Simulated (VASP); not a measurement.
# The band structure of GeS monolayer

GeS monolayer; a = 4.237 Å and b = 3.717 Å in the plane. The plot shows bands computed with PBE in VASP (a plane-wave cutoff of 350 eV and 7 × 8 × 1 k-points). Dots are the computed points. Zero is the top of the valence band.

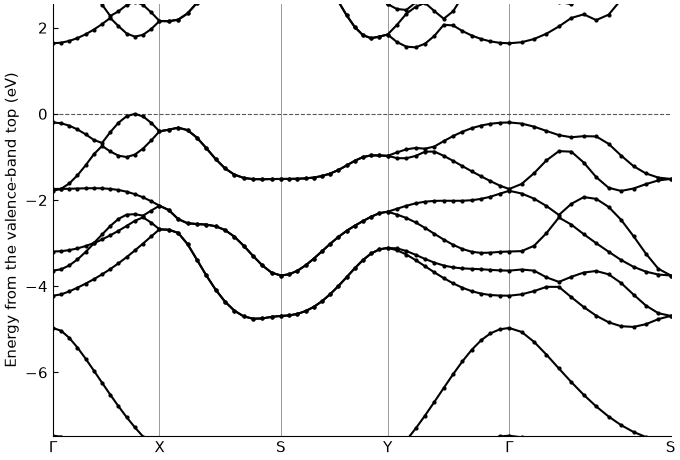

Along this path the valence-band top lies between X and Γ (about 23 % of the way from X) and the conduction-band bottom between Y and Γ (about 23 % of the way from Y). That makes an indirect gap of 1.54 eV. Vertical transitions start at 1.79 eV, between X and Γ (about 23 % of the way from X). Gaps from PBE tend to fall short of measured ones, often by a third or more. The run leaves out spin–orbit coupling, which splits some of these bands by up to a few tenths of an eV.

The run (VASP, SCF and bands, PBE+D3(BJ), GeS, 4 atoms, k-mesh 7×8×1, cutoff 350 eV) took 23 s on 4 MPI ranks of Intel Xeon 6975P-C (Granite Rapids), shared host.
